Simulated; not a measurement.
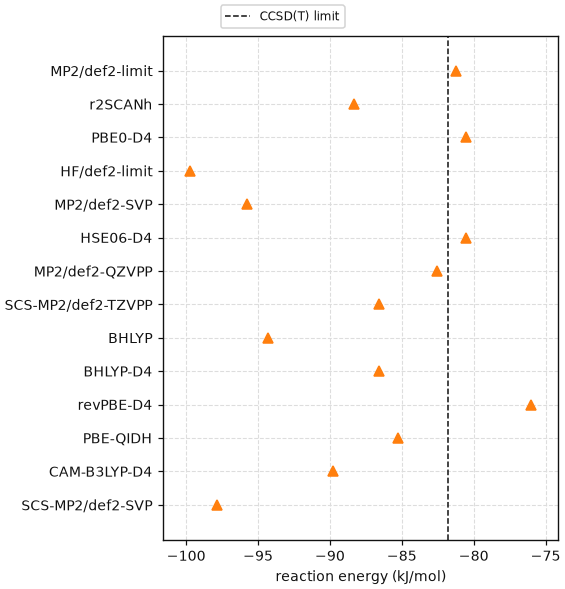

Electronic reaction energy of C₃H₉Ga (C[CH](C)[GaH2]) + NH₃ (N) → GaNH₄ ([NH2][GaH2]) + C₃H₈ (CCC) (SMILES in brackets) at several levels (functionals in def2-TZVPP unless a basis is named), isolated molecules at PBE0-D4 triple-zeta geometries, minima by their frequencies, no zero-point or thermal terms. The line is frozen-core CCSD(T) at the basis limit (MP2 extrapolated from triple and quadruple zeta, plus CCSD(T) less MP2 in a smaller set). PBE-QIDH holds a correlation term that converges slowly with the basis, so part of the distance to the limit is basis error. No dispersion term is added to r2SCANh, BHLYP and PBE-QIDH. The distance of MP2/def2-SVP, MP2/def2-QZVPP, SCS-MP2/def2-TZVPP and SCS-MP2/def2-SVP to the limit includes basis error.

### What do zero-point energy and temperature add?

Zero-point change 5.9 kJ/mol; at 298.15 K and 1 bar the CCSD(T) limit plus thermal terms gives an enthalpy of reaction of −79.4 and a free energy of −76.8 kJ/mol (harmonic PBE0-D4 modes, ideal gas).

### Give the values.

| level | kJ/mol | less CCSD(T) limit |
| --- | --- | --- |
| MP2/def2-limit | −81.3 | 0.5 |
| r2SCANh | −88.3 | −6.5 |
| PBE0-D4 | −80.5 | 1.3 |
| HF/def2-limit | −99.7 | −17.9 |
| MP2/def2-SVP | −95.8 | −14.0 |
| HSE06-D4 | −80.5 | 1.2 |
| MP2/def2-QZVPP | −82.5 | −0.7 |
| SCS-MP2/def2-TZVPP | −86.6 | −4.8 |
| BHLYP | −94.3 | −12.5 |
| BHLYP-D4 | −86.6 | −4.8 |
| revPBE-D4 | −76.0 | 5.8 |
| PBE-QIDH | −85.2 | −3.4 |
| CAM-B3LYP-D4 | −89.8 | −8.0 |
| SCS-MP2/def2-SVP | −97.8 | −16.1 |
| CCSD(T) limit | −81.8 | 0.0 |

Known limits of this run: no scalar relativity up to krypton; outer-core shells are correlated without core-valence functions, which makes the correlated values less sure.
